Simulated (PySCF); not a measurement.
CH₄ClGe: geometry relaxation

- system: CH₄ClGe, multiplicity 2
- method: PBE0-D3(BJ)/def2-SVP geometry optimisation, gas phase (PySCF 2.14.0)

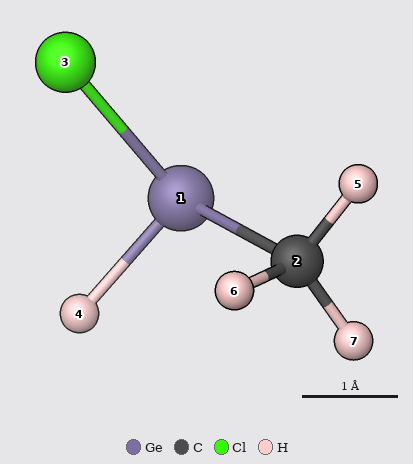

**Figure 1.** The input geometry (ball-and-stick view, seen at a tilt; atoms are numbered from 1 in the order of the input). Sticks mark near contacts. Bond lengths as drawn: Cl–Ge 2.11 Å, C–Ge 2.06 Å, C–H 1.08 to 1.09 Å and Ge–H 1.64 Å.

## The input
```
{"job": {"xc": "PBE0", "basis": "def2-SVP", "d3": "d3bj", "grid": 2, "kind": "geom", "shake": 0.01}, "charge": 0, "multiplicity": 2}
Ge     1.046569     0.171678    -0.658252
C     -0.913194    -0.088081    -0.064044
Cl     2.082357    -1.268494     0.476969
H      1.531464     1.559194     0.061845
H     -1.258668    -1.070282    -0.383454
H     -0.914154    -0.018360     1.020261
H     -1.543755     0.680342    -0.476174
```

The first line tells a small driver script what to run in PySCF; the rest is the geometry in Å.

Launch command:
```bash
OMP_NUM_THREADS=1 python <driver script> task.json out
```

## The program's output
```
step   0  E = -2576.82010646  max force = 0.032569
step   1  E = -2576.82718090  max force = 0.017605
step   2  E = -2576.82829710  max force = 0.004251
step   3  E = -2576.82856116  max force = 0.001756
step   4  E = -2576.82861392  max force = 0.000367
step   5  E = -2576.82861945  max force = 0.000233
optimisation converged
```

## Trajectory as extended XYZ (Å, eV, eV/Å), 6 frames, from step=0 to step=5
```
7
Properties=species:S:1:pos:R:3:forces:R:3 step=0 energy=-70118.84662
Ge    1.0466    0.1717   -0.6583   -1.5937   1.6748   0.7633
C    -0.9132   -0.0881   -0.0640    1.4876  -0.2161  -0.6308
Cl    2.0824   -1.2685    0.4770    0.7546  -1.0570   0.5448
H     1.5315    1.5592    0.0619   -0.1982  -0.6918  -0.7063
H    -1.2587   -1.0703   -0.3835   -0.1218  -0.2871  -0.0512
H    -0.9142   -0.0184    1.0203    0.1114  -0.0198   0.4690
H    -1.5438    0.6803   -0.4762   -0.4399   0.5970  -0.3887
7
Properties=species:S:1:pos:R:3:forces:R:3 step=1 energy=-70119.03913
Ge    0.9119    0.1124   -0.6462    0.3695  -0.9053  -0.0788
C    -0.8921    0.0079    0.0313   -0.4454  -0.0896   0.1124
Cl    2.0580   -1.4442    0.4226   -0.2350   0.2097  -0.2158
H     1.6726    1.3737   -0.3166    0.2607   0.7149   0.1460
H    -1.3065   -0.9722   -0.2526   -0.0257   0.0819   0.0714
H    -0.8845    0.0880    1.1303    0.0149   0.0017  -0.0414
H    -1.5286    0.8005   -0.3914    0.0609  -0.0133   0.0061
7
Properties=species:S:1:pos:R:3:forces:R:3 step=2 energy=-70119.06950
Ge    0.9358    0.0920   -0.6514    0.2097   0.0637   0.1964
C    -0.9026   -0.0011    0.0323    0.0268  -0.0054  -0.0243
Cl    2.0568   -1.4679    0.4071   -0.1141   0.1182  -0.1103
H     1.6928    1.4286   -0.3058   -0.2186  -0.2173  -0.0518
H    -1.3342   -0.9765   -0.2323    0.0099  -0.0004   0.0042
H    -0.8931    0.0957    1.1288    0.0424   0.0183  -0.0006
H    -1.5248    0.7951   -0.4014    0.0439   0.0230  -0.0136
7
Properties=species:S:1:pos:R:3:forces:R:3 step=3 energy=-70119.07669
Ge    0.9377    0.0867   -0.6506    0.0782  -0.0060   0.0903
C    -0.8961   -0.0004    0.0313    0.0016  -0.0218  -0.0310
Cl    2.0505   -1.4726    0.4000   -0.0387   0.0464  -0.0536
H     1.6604    1.4226   -0.2961   -0.0635  -0.0508  -0.0150
H    -1.3332   -0.9747   -0.2269   -0.0130   0.0033   0.0099
H    -0.8794    0.1044    1.1269    0.0207   0.0150   0.0023
H    -1.5092    0.8000   -0.4072    0.0147   0.0139  -0.0029
7
Properties=species:S:1:pos:R:3:forces:R:3 step=4 energy=-70119.07812
Ge    0.9404    0.0811   -0.6475   -0.0135  -0.0109   0.0011
C    -0.8936   -0.0006    0.0301    0.0031  -0.0189  -0.0176
Cl    2.0515   -1.4797    0.3898    0.0093  -0.0049  -0.0038
H     1.6414    1.4200   -0.2870    0.0090   0.0139   0.0078
H    -1.3402   -0.9727   -0.2196   -0.0094   0.0055   0.0066
H    -0.8710    0.1138    1.1246   -0.0001   0.0090   0.0042
H    -1.4977    0.8041   -0.4128    0.0015   0.0064   0.0017
7
Properties=species:S:1:pos:R:3:forces:R:3 step=5 energy=-70119.07827
Ge    0.9405    0.0787   -0.6468   -0.0120   0.0018  -0.0084
C    -0.8937   -0.0005    0.0298    0.0024  -0.0098  -0.0041
Cl    2.0538   -1.4832    0.3853    0.0088  -0.0081   0.0019
H     1.6399    1.4186   -0.2836    0.0071   0.0043   0.0058
H    -1.3446   -0.9712   -0.2168   -0.0044   0.0033   0.0030
H    -0.8703    0.1176    1.1241   -0.0027   0.0051   0.0013
H    -1.4948    0.8060   -0.4144    0.0008   0.0033   0.0005
```

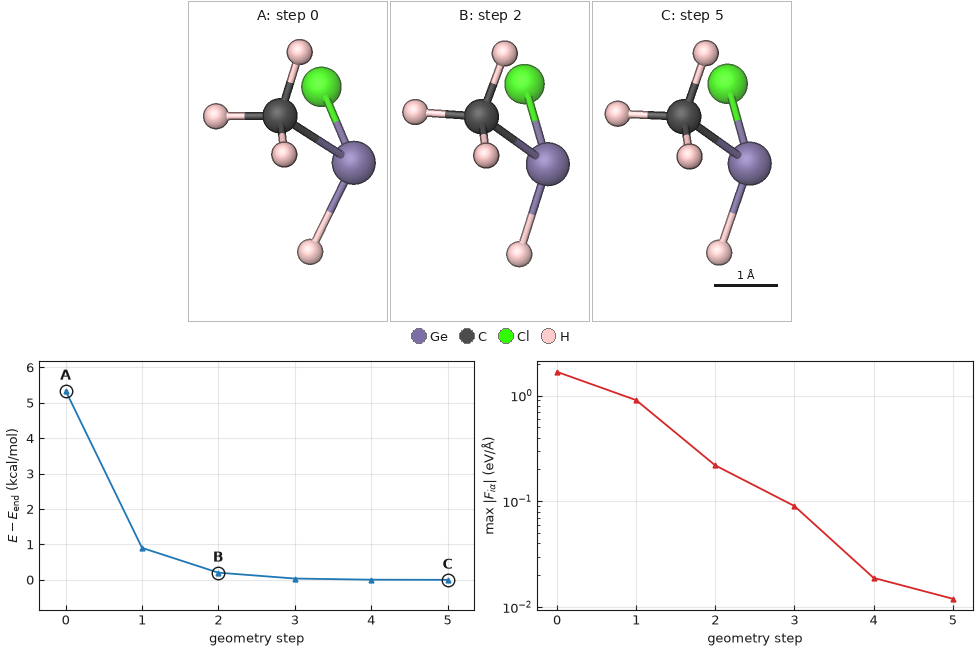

**Figure 2.** Frames of the relaxation (ball-and-stick view, seen at an oblique angle) above the curves, on which the letters mark them (steps are counted from 0).

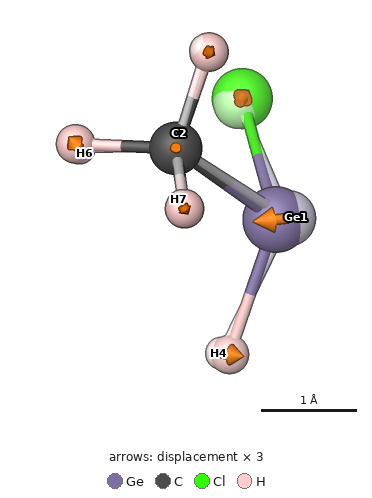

**Figure 3.** Start (faint) and end (solid) with the displacements as orange arrows, magnified 3 times (ball-and-stick view, seen at an oblique angle). The two geometries are laid on each other by the best rigid fit. The largest move after the best rigid fit is that of Ge1, 0.13 Å. Largest moves by element: Ge 0.13 Å, H 0.09 Å, Cl 0.08 Å, C 0.03 Å. Distances before and after: Ge1–C2 2.064 → 1.957 Å, Ge1–H4 1.637 → 1.554 Å, Ge1–Cl3 2.106 → 2.178 Å, C2–H7 1.076 → 1.100 Å. Among the angles that change: C2–Ge1–H4 105.1° → 112.1°, Cl3–Ge1–H4 101.4° → 106.1°, C2–Ge1–Cl3 103.0° → 106.6°. After 5 geometry steps the energy has fallen by 5.34 kcal/mol. Largest force component: 1.7 eV/Å at the start, 0.012 eV/Å at the end. (Atoms are counted from 1 in the order of the input.)

## Key numbers

| quantity | value |
| --- | --- |
| outcome | converged |
| total energy | −2576.828619 hartree |
| ⟨S²⟩ | 0.752 |
| dipole moment | 2.36 D |
| point group | C1 |
| hardware | 1 CPU thread, shared host |
| wall time | 33 s |
| peak memory | 0.42 GiB |

Hardware used: one thread of Arm Neoverse V1. The machine was shared with other jobs.
